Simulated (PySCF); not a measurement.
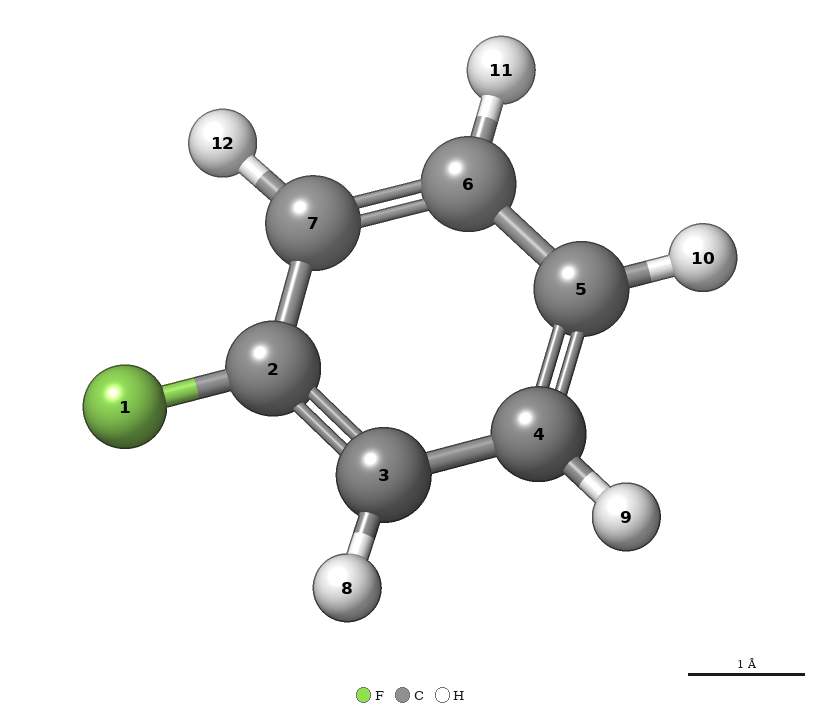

The view is orthographic, and the bar gives the scale. The geometry was computed by an optimisation with PBE0-D3(BJ)/def2-SVP. No frequency run is at hand to confirm it as a minimum.

Give an XYZ file in the frame of the picture: x to the right, y up, z towards the viewer, origin at the mean of the atomic positions.

```xyz
12
C6H5F
F   -2.60  -0.67   0.15
C   -1.31  -0.34   0.07
C   -0.35  -1.26   0.46
C    1.00  -0.91   0.39
C    1.37   0.35  -0.08
C    0.39   1.27  -0.46
C   -0.96   0.93  -0.39
H   -0.66  -2.24   0.82
H    1.76  -1.63   0.69
H    2.43   0.63  -0.14
H    0.67   2.26  -0.83
H   -1.75   1.62  -0.69
```

Run time: the PBE0-D3(BJ)/def2-SVP geometry optimisation behind this (12 atoms in its input) took 22 s of wall time on one thread (processor not recorded).
